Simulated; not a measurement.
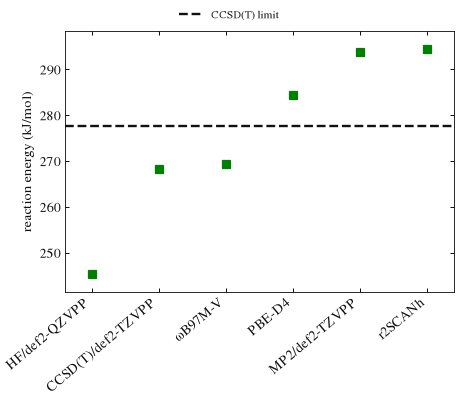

Electronic reaction energy of CH₇AsSi₂ ([SiH3][As]1C[SiH2]1) → CH₅AsSi (C1[SiH2][AsH]1) + SiH₂ ([SiH2]) [singlet] (SMILES in brackets) at several levels (functionals in def2-TZVPP unless a basis is named), isolated molecules at PBE0-D4 triple-zeta geometries, minima by their frequencies, no zero-point or thermal terms. The line is frozen-core CCSD(T) at the basis limit (MP2 extrapolated from triple and quadruple zeta, plus CCSD(T) less MP2 in a smaller set). No dispersion term is added to r2SCANh. The distance of CCSD(T)/def2-TZVPP and MP2/def2-TZVPP to the limit includes basis error. The limit lies 9.3 kJ/mol from CCSD(T)/def2-TZVPP, so the line itself is uncertain by a part of that.

**Which level comes closest to the line (CCSD(T) limit), and which misses most?**

Closest PBE-D4 (284.4 kJ/mol), against 277.6 kJ/mol; farthest HF/def2-QZVPP (245.4 kJ/mol).

**Give the values.**

```tsv
level	kJ/mol	less CCSD(T) limit
HF/def2-QZVPP	245.4	−32.2
CCSD(T)/def2-TZVPP	268.3	−9.3
ωB97M-V	269.4	−8.2
PBE-D4	284.4	6.8
MP2/def2-TZVPP	293.7	16.1
r2SCANh	294.4	16.8
CCSD(T) limit	277.6	0.0
```

Caveats: no scalar relativity up to krypton; outer-core shells are correlated without core-valence functions, which makes the correlated values less sure.
